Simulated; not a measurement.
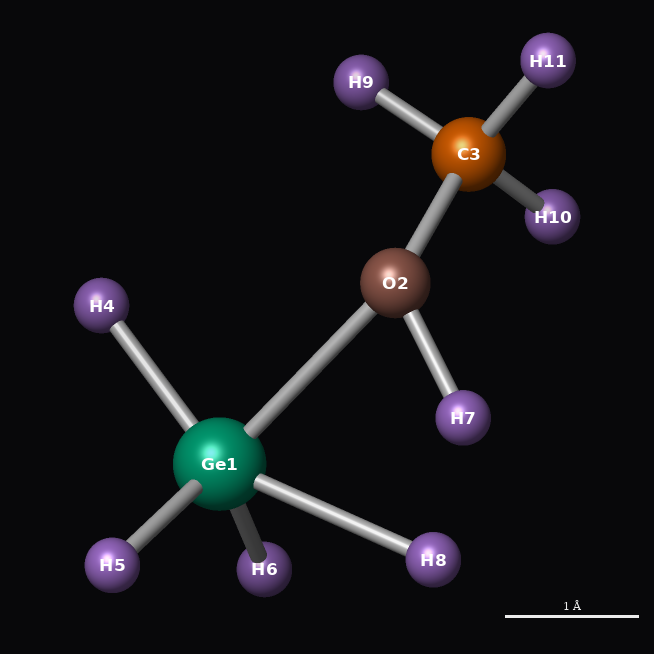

The view is orthographic, and the bar gives the scale. The computed structure is the end point of a PBE0-D4/def2-TZVP saddle-point search.

Write Cartesian coordinates in Å in the frame of the picture: x to the right, y up, z towards the viewer, origin at the mean of the atomic positions.

```xyz
11
CH8GeO
Ge  -1.03  -0.98   0.01
O    0.29   0.39   0.65
C    0.85   1.36  -0.23
H   -1.92   0.22  -0.45
H   -1.84  -1.74   1.07
H   -0.69  -1.77  -1.26
H    0.80  -0.63   0.81
H    0.58  -1.70   0.78
H    0.04   1.90  -0.72
H    1.48   0.89  -0.99
H    1.44   2.06   0.35
```

A run of the calculation behind this (11 atoms in its input) took 22 s of wall time on 4 threads of Arm Neoverse V1. The host was shared with other jobs. The program was a development build.
